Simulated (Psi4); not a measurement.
**C4H5N ((Z)-2-Butenenitrile): levels of theory compared**

Aim: a comparison of 3 runs (HF/STO-3G, HSE06/6-31G*, B3LYP/6-31G*) of C4H5N ((Z)-2-Butenenitrile). 

The results are computed with Psi4 1.11.

2 further runs of the same task are left out: 2 set aside as unsound or not needed. Runs told in other sessions of the task aren't counted.

**1. The molecule**

The species is C4H5N (10 atoms), meant as a singlet with charge 0. As SMILES, `C/C=C\C#N`. The C3–C4 distance was set to 2.133 Å, away from the relaxed value. At this shape a bond of the SMILES string is far longer than usual.

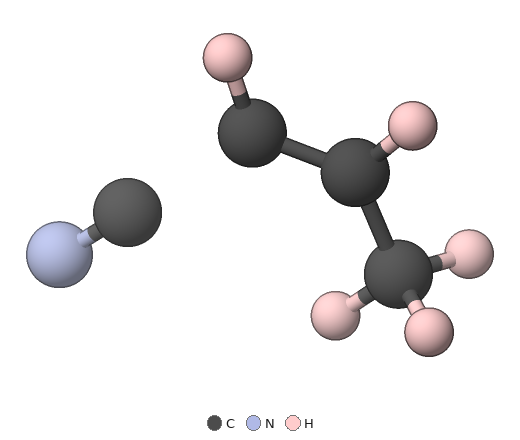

Viewed from a chosen angle; carbon dark grey, nitrogen light blue, hydrogen pink.

**2. The energy at HF/STO-3G (run 1)**

input.inp

```
memory 2200 mb

molecule {
  0 1
  C     -0.497134    -1.296251     0.786307
  C      0.876756    -0.763621     0.947637
  C      1.377556     0.310349     0.332987
  C      0.245920     1.488860    -1.037750
  N     -0.355550     2.133460    -1.780250
  H     -1.087684    -0.702631     0.088087
  H     -0.463814    -2.329981     0.428597
  H     -1.011494    -1.318261     1.752027
  H      1.535566    -1.296221     1.628127
  H      2.397616     0.631549     0.509567
  symmetry c1
  no_reorient
  no_com
}

set puream true
set e_convergence 1e-09
set d_convergence 1e-08
set scf_type pk

energy_value = energy('scf/STO-3G')
```

The run is started by

```bash
$ psi4 -n 1 input.inp input.out
```

input.out:

```text
[...]
  Running in c1 symmetry.
[...]
  Nuclear repulsion =  130.496292167782286
[...]
  Multiplicity = 1
[...]
  Nalpha       = 18
  Nbeta        = 18
[...]
    Number of basis functions: 30
[...]
   @RHF iter   1:  -205.96831780878642   -3.70967e+00   1.30853e-02 DIIS/ADIIS
[...]
   @RHF iter  13:  -206.06198454552381   -8.24230e-13   2.32264e-09 DIIS
[...]
    Orbital Energies [Eh]
    ---------------------
    Doubly Occupied:
       1A    -15.303961     2A    -11.115057     3A    -11.097250
       4A    -11.078967     5A    -11.002382     6A     -1.125796
       7A     -1.062353     8A     -0.924727     9A     -0.733869
      10A     -0.648222    11A     -0.568394    12A     -0.548087
      13A     -0.519824    14A     -0.504185    15A     -0.391941
      16A     -0.385299    17A     -0.383425    18A     -0.358233
[...]
  @RHF Final Energy:  -206.06198454552381
   => Energetics <=
    Nuclear Repulsion Energy =            130.4962921677822862
    One-Electron Energy =                -537.6126118472132021
    Two-Electron Energy =                 201.0543351339071307
    Total Energy =                       -206.0619845455238135
[...]
 Multipole Moments:
 ------------------------------------------------------------------------------------
     Multipole            Electronic (a.u.)      Nuclear  (a.u.)        Total (a.u.)
 ------------------------------------------------------------------------------------
 L = 1.  Multiply by 2.5417464519 to convert [e a0] to [Debye]
 Dipole X            :        -19.8114515           20.5978787            0.7864272
 Dipole Y            :        -17.1209148           15.7880892           -1.3328256
 Dipole Z            :          4.8990191           -3.5531746            1.3458445
 Magnitude           :                                                    2.0508996
[...]
```

It took 1 s on 1 thread of AMD EPYC 9R45 (Zen 5), shared host; peak memory 0.2 GiB.

**3. Energy and forces at HSE06/6-31G(d) (spherical functions) (run 2)**

job.inp

```
memory 2200 MB

molecule mol {
  0 1
  C     -0.93944711    -2.44955938     1.48590488
  C      1.65682872    -1.44303455     1.79077440
  C      2.60320356     0.58647461     0.62925423
  C      0.46472145     2.81353764    -1.96106329
  N     -0.67189212     4.03165510    -3.36418493
  H     -2.05542487    -1.32778016     0.16646031
  H     -0.87648143    -4.40302597     0.80993095
  H     -1.91144664    -2.49115225     3.31085119
  H      2.90179919    -2.44950269     3.07671413
  H      4.53083759     1.19345464     0.96294207
  units bohr
  symmetry c1
  no_reorient
  no_com
}

set globals {
  basis                6-31G*
  reference            rks
  puream               true
  e_convergence        1e-09
  d_convergence        1e-08
  scf_type             pk
  dft_radial_points    99
  dft_spherical_points 590
}

e_tot, wfn = gradient("hse06", return_wfn=True)
```

The run is started by

```bash
$ psi4 job.inp job.out -n 1
```

job.out:

```text
[...]
  Running in c1 symmetry.
[...]
  Nuclear repulsion =  130.496292246867768
[...]
  Multiplicity = 1
[...]
  Nalpha       = 18
  Nbeta        = 18
[...]
    Number of basis functions: 80
[...]
   @RKS iter   1:  -209.47656295873168   -7.49462e-01   9.85200e-03 DIIS/ADIIS
[...]
   @RKS iter  13:  -209.79342741552438   -2.55795e-13   3.40744e-09 DIIS
[...]
  @RKS Final Energy:  -209.79342741552438
   => Energetics <=
    Nuclear Repulsion Energy =            130.4962922468677675
    One-Electron Energy =                -539.8230660140088730
    Two-Electron Energy =                 222.8557844290623109
    DFT Exchange-Correlation Energy =     -23.3224380774455931
    Empirical Dispersion Energy =           0.0000000000000000
    VV10 Nonlocal Energy =                  0.0000000000000000
    Total Energy =                       -209.7934274155243770
[...]
 Multipole Moments:
 ------------------------------------------------------------------------------------
     Multipole            Electronic (a.u.)      Nuclear  (a.u.)        Total (a.u.)
 ------------------------------------------------------------------------------------
 L = 1.  Multiply by 2.5417464519 to convert [e a0] to [Debye]
 Dipole X            :        -19.8297786           20.5978787            0.7681001
 Dipole Y            :        -17.2412731           15.7880892           -1.4531839
 Dipole Z            :          4.9835260           -3.5531745            1.4303515
 Magnitude           :                                                    2.1789049
[...]
  -Total Gradient:
     Atom            X                  Y                   Z
    ------   -----------------  -----------------  -----------------
       1        0.003932158695     0.005336405224    -0.002457156727
       2        0.015511587028    -0.024769706306     0.025381432487
       3        0.030685731678    -0.014145594380     0.023534586328
       4       -0.062613529233     0.066958725630    -0.077184804686
       5        0.013624915448    -0.014337891114     0.016617548667
       6       -0.000643285770    -0.001924656967     0.001207269280
       7        0.000318504447     0.001621528665     0.000883867612
       8        0.001255677268    -0.000115561138    -0.001381606894
       9       -0.005801042723    -0.002151371067    -0.000754404663
      10        0.003736593902    -0.016477463410     0.014160589911
[...]
```

Run time: 34 s. Hardware: 1 thread of AMD EPYC 9R45 (Zen 5), shared host; peak memory 1.4 GiB.

**4. Energy and gradient at B3LYP/6-31G(d) (Cartesian functions) (run 3)**

run.py

```python
import psi4

psi4.set_memory(2200000000)
psi4.set_num_threads(1)
psi4.core.set_output_file('run.log', False)

geom = psi4.geometry("""
0 1
C     -0.497134    -1.296251     0.786307
C      0.876756    -0.763621     0.947637
C      1.377556     0.310349     0.332987
C      0.245920     1.488860    -1.037750
N     -0.355550     2.133460    -1.780250
H     -1.087684    -0.702631     0.088087
H     -0.463814    -2.329981     0.428597
H     -1.011494    -1.318261     1.752027
H      1.535566    -1.296221     1.628127
H      2.397616     0.631549     0.509567
units angstrom
symmetry c1
no_reorient
no_com
""")

psi4.set_options({
    'basis': '6-31G*',
    'puream': False,
    'e_convergence': 1e-09,
    'd_convergence': 1e-08,
    'scf_type': 'pk',
    'dft_radial_points': 99,
    'dft_spherical_points': 590,
})

e = psi4.gradient("b3lyp", molecule=geom)
print('gradient / Eh bohr^-1')
print(e.np.round(6))
```

The run is started by

```bash
$ python run.py
```

run.log:

```text
[...]
  Running in c1 symmetry.
[...]
  Nuclear repulsion =  130.496292167782286
[...]
  Multiplicity = 1
[...]
  Nalpha       = 18
  Nbeta        = 18
[...]
    Number of basis functions: 85
[...]
   @RKS iter   1:  -209.69561346919980   -7.63268e-01   9.90207e-03 DIIS/ADIIS
[...]
   @RKS iter  13:  -210.04422480066492   -1.73372e-12   4.05757e-09 DIIS
[...]
  @RKS Final Energy:  -210.04422480066492
   => Energetics <=
    Nuclear Repulsion Energy =            130.4962921677822862
    One-Electron Energy =                -539.8834581332413336
    Two-Electron Energy =                 223.7869183901228212
    DFT Exchange-Correlation Energy =     -24.4439772253286769
    Empirical Dispersion Energy =           0.0000000000000000
    VV10 Nonlocal Energy =                  0.0000000000000000
    Total Energy =                       -210.0442248006649208
[...]
 Multipole Moments:
 ------------------------------------------------------------------------------------
     Multipole            Electronic (a.u.)      Nuclear  (a.u.)        Total (a.u.)
 ------------------------------------------------------------------------------------
 L = 1.  Multiply by 2.5417464519 to convert [e a0] to [Debye]
 Dipole X            :        -19.8287000           20.5978787            0.7691787
 Dipole Y            :        -17.2361064           15.7880892           -1.4480172
 Dipole Z            :          4.9800216           -3.5531746            1.4268470
 Magnitude           :                                                    2.1735414
[...]
  -Total Gradient:
     Atom            X                  Y                   Z
    ------   -----------------  -----------------  -----------------
       1        0.007116392284     0.006559495284    -0.002074668033
       2        0.012858342045    -0.024449422349     0.024037080519
       3        0.027106719939    -0.013927418929     0.021885322756
       4       -0.062741494668     0.066658552540    -0.077008027188
       5        0.015852284918    -0.016723922920     0.019366380507
       6       -0.000363929122    -0.001709968598     0.001158614270
       7        0.000536752219     0.002134187475     0.001021497429
       8        0.001680764052     0.000014458564    -0.001744372646
       9       -0.005807231686    -0.001924602892    -0.000930505982
      10        0.003759097683    -0.016636586036     0.014291724409
[...]
```

On the terminal:

```text
gradient / Eh bohr^-1
[[ 7.1160e-03  6.5590e-03 -2.0750e-03]
 [ 1.2858e-02 -2.4449e-02  2.4037e-02]
 [ 2.7107e-02 -1.3927e-02  2.1885e-02]
 [-6.2741e-02  6.6659e-02 -7.7008e-02]
 [ 1.5852e-02 -1.6724e-02  1.9366e-02]
 [-3.6400e-04 -1.7100e-03  1.1590e-03]
 [ 5.3700e-04  2.1340e-03  1.0210e-03]
 [ 1.6810e-03  1.4000e-05 -1.7440e-03]
 [-5.8070e-03 -1.9250e-03 -9.3100e-04]
 [ 3.7590e-03 -1.6637e-02  1.4292e-02]]
```

Wall time 14 s (1 thread of AMD EPYC 9R45 (Zen 5), shared host); peak memory 1.4 GiB.

**5. Overview of the runs**

```csv
run,level,task,integration grid,energy (Eh),dipole moment (D),HOMO energy (eV),LUMO energy (eV),wall time
1,HF/STO-3G,energy,–,-206.061985,5.21,-9.75,4.98,1 s
2,HSE06/6-31G* (spherical functions),gradient,99 radial × 590 angular,-209.793427,5.54,-7.98,-2.45,34 s
3,B3LYP/6-31G* (Cartesian functions),gradient,99 radial × 590 angular,-210.044225,5.52,-8.10,-2.31,14 s
```

**6. Summary of results**

```
                       quantity          value
            run 3: total energy  -210.04422 Eh
           run 3: dipole moment         5.52 D
             run 3: HOMO energy       -8.10 eV
             run 3: LUMO energy       -2.31 eV
           run 3: HOMO–LUMO gap        5.79 eV
run 3: largest force on an atom     6.151 eV/Å
```

The dipole moment (its size) runs from 5.21 D (HF/STO-3G) to 5.54 D (HSE06/6-31G*). The two ends differ in method and basis. The HOMO–LUMO gap runs from 5.53 eV (HSE06/6-31G*) to 14.73 eV (HF/STO-3G). Totals of different functionals can't be ranked against each other. In run 1 the basis is minimal, so the values are rough. In all runs a closed-shell determinant meets a far-stretched bond; if it breaks into open shells, such a determinant describes it badly, and no broken-symmetry solution was shown. All runs together took 49 s, the longest 34 s.
